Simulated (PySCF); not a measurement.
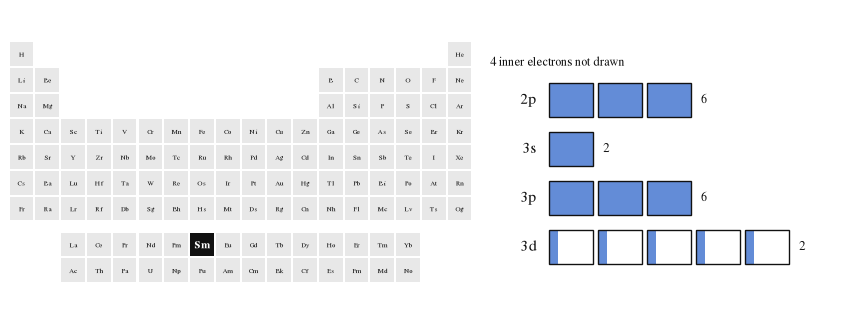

**Figure 1.** Left, the place of samarium in the periodic table; right, the outer shells of the nominal configuration: a box for each of the 2l + 1 orbitals, shaded by the share of the shell that is filled, with the electron count at the right.

## Atomic calculation for Sm⁴²⁺

Sm⁴²⁺, configuration 1s2 2s2 2p6 3s2 3p6 3d2, multiplicity 3. Computed at this level: unrestricted PBE, even-tempered 16s10p7d4f3g, non-relativistic, point nucleus (PySCF).

Key numbers:

```
      quantity                      value
       outcome                  converged
  total energy         −8579.4675 hartree
kinetic energy          8579.9530 hartree
          ⟨S²⟩                      2.000
          ⟨L²⟩                      12.00
SCF iterations                          4
      hardware  1 CPU thread, shared host
      CPU time    1.3 s (integrals apart)
```

Remarks:

Relativity is left out, which matters for an atom this heavy.

Input:
```python
from pyscf import gto, scf, dft, mp, cc
mol = gto.M(atom="Sm 0 0 0", charge=42, spin=2, symmetry="D2h",
            basis=gto.etbs([(0, 16, 8.4, 2.5), (1, 10, 11, 2.5), (2, 7, 11, 2.5), (3, 4, 38, 2.7), (4, 3, 57, 2.7)]))
mf = dft.UKS(mol, xc="PBE")
mf.irrep_nelec = {'Ag': (4, 3), 'B1g': (1, 0), 'B1u': (2, 2), 'B2u': (2, 2), 'B3u': (2, 2)}
mf.kernel()
```

The script is an equivalent of what the driver set up; the driver started from orbitals of its own, so the log can be shorter than this script's would be, and it computed the properties (radii, ⟨L²⟩, response) afterwards. It held the occupations shell by shell, which the script's counts by irreducible representation don't always enforce.

The program's output (extracts):
```
damping factor = 0
level_shift factor = 0
DIIS = <class 'pyscf.scf.diis.CDIIS'>
diis_start_cycle = 1
diis_space = 10
diis_damp = 0
SCF conv_tol = 1e-09
SCF conv_tol_grad = None
number electrons alpha = 11  beta = 9
XC functionals = PBE
    J. P. Perdew, K. Burke, and M. Ernzerhof.,  Phys. Rev. Lett. 77, 3865 (1996)
    J. P. Perdew, K. Burke, and M. Ernzerhof.,  Phys. Rev. Lett. 78, 1396 (1997)
    J. P. Perdew, K. Burke, and M. Ernzerhof.,  Phys. Rev. Lett. 77, 3865 (1996)
    J. P. Perdew, K. Burke, and M. Ernzerhof.,  Phys. Rev. Lett. 78, 1396 (1997)
cycle= 1 E= -8579.46750722482  delta_E= -0.0107  |g|= 0.0156  |ddm|= 0.0377
cycle= 2 E= -8579.46750845355  delta_E= -1.23e-06  |g|= 0.000744  |ddm|= 0.00063
cycle= 3 E= -8579.46750845906  delta_E= -5.51e-09  |g|= 8.69e-05  |ddm|= 3.79e-05
cycle= 4 E= -8579.4675084591  delta_E= -4.18e-11  |g|= 1.25e-06  |ddm|= 2.81e-06
converged SCF energy = -8579.4675084591  <S^2> = 2.0000371  2S+1 = 3.0000248
```

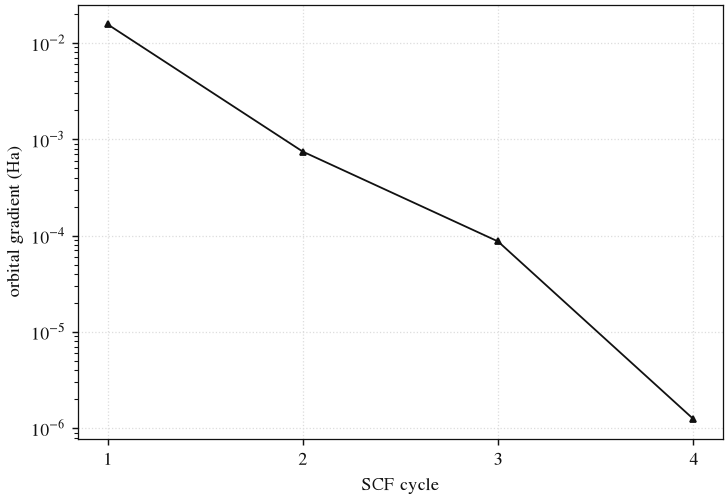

**Figure 2.** Convergence: orbital gradient against the SCF cycle. The residual falls at every step. It goes from 0.016 to 1.3×10⁻⁶ in 4 steps.

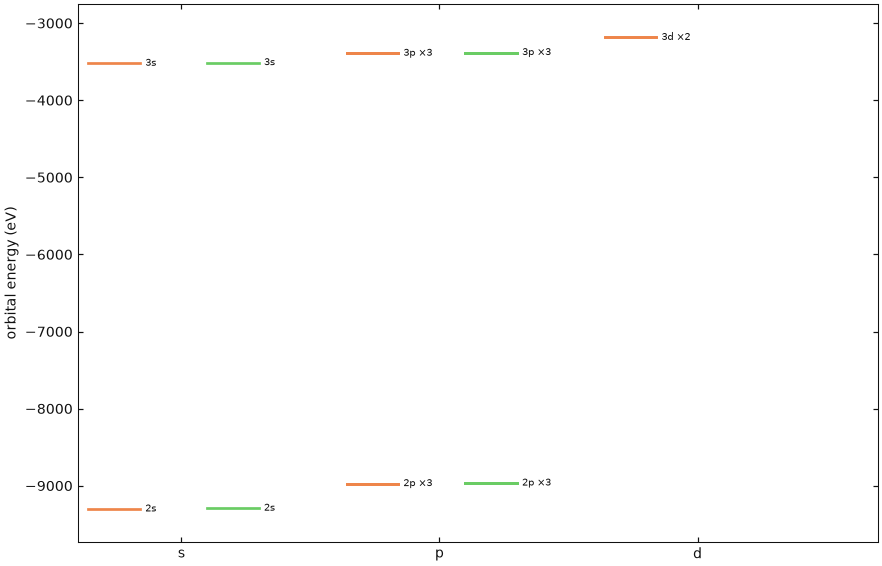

**Figure 3.** Orbital energies of the mean field, from the top down to −9300 eV, by angular momentum, α spin at the left of each column and β at the right; ×n counts the orbitals under one label. The highest filled orbital is 3d α at −3181 eV, the lowest empty one d α at −3175 eV.
